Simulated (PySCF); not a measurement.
## Geometry relaxation of HCl

System: HCl.
Method: RKS PBE0-D4/def2-TZVP, density fitting (PySCF 2.14.0).

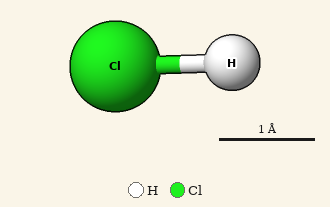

The input geometry (ball-and-stick view, seen at a tilt). Bond lengths as drawn: Cl–H 1.28 Å.

## Key numbers

| quantity | value |
| --- | --- |
| outcome | converged |
| total energy | −12535.3216 eV |
| largest force (length of the vector) at the end | 0.001 eV/Å |
| hardware | 4 threads of Intel Xeon @ 2.60GHz, 23 GiB of memory available, shared host |
| wall time | 2 s (CPU time 5.2 s) |
| peak memory | 0.35 GiB |

## Input
```python
import json, numpy as np
from pyscf import gto, scf, dft, mp, cc
EV, BOHR = 27.211386245988, 0.529177210903
mol = gto.M(atom="""
H 1.393774 -1.491677 -0.048657
Cl 2.213785 -1.984958 -0.902698
""", basis="def2-tzvp", charge=0, spin=0, max_memory=7225, verbose=0)
def mean_field(mol, dm=None):
    mf = dft.RKS(mol, xc="pbe0").density_fit()
    mf.conv_tol = 1e-9; mf.grids.level = 4
    mf.kernel(dm0=dm)
    if not mf.converged: mf = mf.newton().run(mf.mo_coeff, mf.mo_occ)
    assert mf.converged
    return mf
def d4(mol):
    from pyscf.dispersion.dftd4 import DFTD4Dispersion
    real = gto.M(atom=[(mol.atom_pure_symbol(i), mol.atom_coord(i)) for i in range(2)], unit='B', charge=mol.charge, spin=None, basis='def2-svp', verbose=0)
    r = DFTD4Dispersion(real, xc="pbe0", atm=True).get_dispersion(grad=True); return r["energy"], r["gradient"]
def energy_and_gradient(mol, dm=None):
    mf = mean_field(mol, dm); e, g = d4(mol)
    return mf, (mf.e_tot + e) * EV, (mf.nuc_grad_method().kernel()[:2] + g) * EV / BOHR
out = {}
# rational-function steps on a BFGS-updated Hessian; the first Hessian (eV/A^2) comes from GFN2-xTB
H = np.load("h0.npy"); x = mol.atom_coords(unit="A").ravel(); dm = old = None; trust = 0.2; steps = []
for it in range(90):
    mol.set_geom_(x.reshape(-1, 3), unit="A"); mf, e, g = energy_and_gradient(mol, dm); g = g.ravel(); dm = mf.make_rdm1()
    print(f"relax step {it + 1}: E = {e:.6f} eV, largest force component {abs(g).max():.4f} eV/A", flush=True); steps.append([e, x.reshape(-1, 3).tolist(), (-g).reshape(-1, 3).tolist()])
    if abs(g).max() < 0.008: out['converged'] = True; break
    if old is not None:
        s, z = x - old[0], g - old[1]
        if s @ z > 1e-8: H = H + np.outer(z, z) / (s @ z) - np.outer(H @ s, H @ s) / (s @ H @ s)
        trust = max(0.03, trust / 2) if e > old[2] + 1e-4 else min(0.35, trust * 1.3)
    w, V = np.linalg.eigh(H); w = np.maximum(abs(w), 0.08); f = V.T @ g; M = np.diag(np.append(w, 0.0)); M[-1, :-1] = M[:-1, -1] = f
    dx = V @ (-f / (w - np.linalg.eigvalsh(M)[0])); big = np.linalg.norm(dx.reshape(-1, 3), axis=1).max(); dx *= min(1, trust / big)
    old = (x, g, e); x = x + dx
out.update(energy=e, forces=steps[-1][2], positions=steps[-1][1], steps=steps)
out['s2'] = mf.spin_square()[0]; out['nelec'] = mol.nelec
print(f"Total energy {out['energy']:.6f} eV, <S^2> {out['s2']:.4f}")
json.dump(out, open("out.json", "w"), default=float)
```

Launched with:
```bash
OMP_NUM_THREADS=4 python run.py
```

## Output
```
relax step 1: E = -12535.321335 eV, largest force component 0.0802 eV/A
relax step 2: E = -12535.321515 eV, largest force component 0.0371 eV/A
relax step 3: E = -12535.321562 eV, largest force component 0.0004 eV/A
```

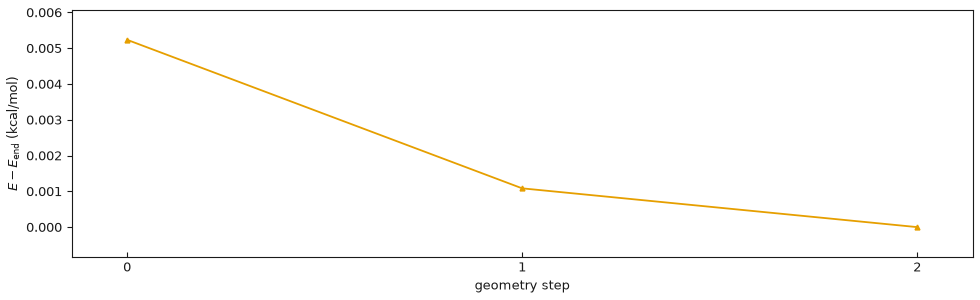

Progress of the relaxation, step by step (the first geometry is step 0 here and step 1 in the log). The atoms keep their places after the best rigid fit (all moves are under 0.005 Å). Over 2 geometry steps the energy falls by 0.01 kcal/mol. The largest force component goes from 0.08 to 0.00037 eV/Å.

```
Total energy -12535.321562 eV, <S^2> 0.0000
```

## Trajectory as extended XYZ (Å, eV, eV/Å), 3 frames, from step=1 to step=3
```
2
Properties=species:S:1:pos:R:3:forces:R:3 step=1 energy=-12535.32134
H     1.3938   -1.4917   -0.0487    0.0770  -0.0463  -0.0802
Cl    2.2138   -1.9850   -0.9027   -0.0770   0.0463   0.0802
2
Properties=species:S:1:pos:R:3:forces:R:3 step=2 energy=-12535.32151
H     1.3956   -1.4927   -0.0507   -0.0356   0.0214   0.0371
Cl    2.2121   -1.9839   -0.9011    0.0356  -0.0214  -0.0371
2
Properties=species:S:1:pos:R:3:forces:R:3 step=3 energy=-12535.32156
H     1.3951   -1.4924   -0.0502    0.0004  -0.0002  -0.0004
Cl    2.2126   -1.9843   -0.9019   -0.0003   0.0002   0.0003
```
